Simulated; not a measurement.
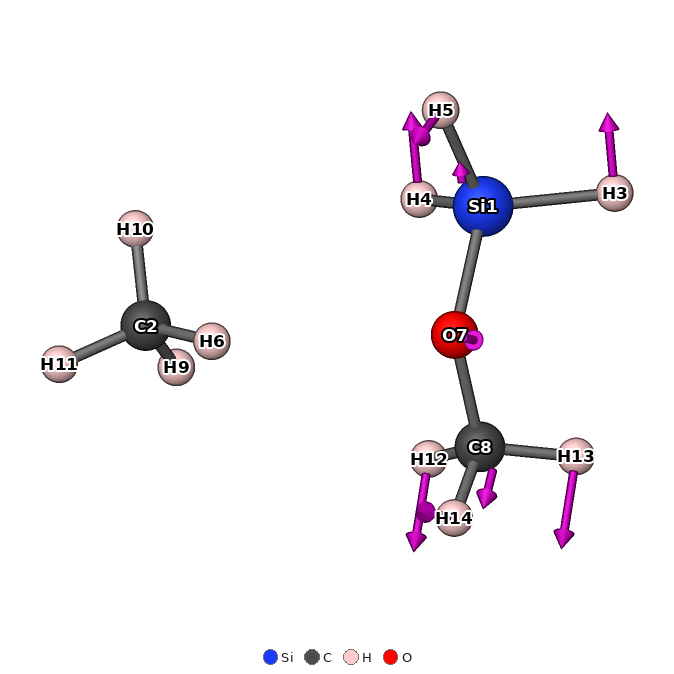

The arrows show one normal mode. Harmonic vibrations computed with RKS PBE0-D4/def2-TZVP at a stationary point of the same level.

> Estimate its harmonic wavenumber.

216 cm⁻¹; it is mode 9 of 36 counted from the lowest.

The PBE0-D4/def2-TZVP vibrational analysis behind this (14 atoms in its input) took 88 s of wall time on 8 threads of Arm Neoverse V2. The host was shared, so the time is rough. The program was a development build.
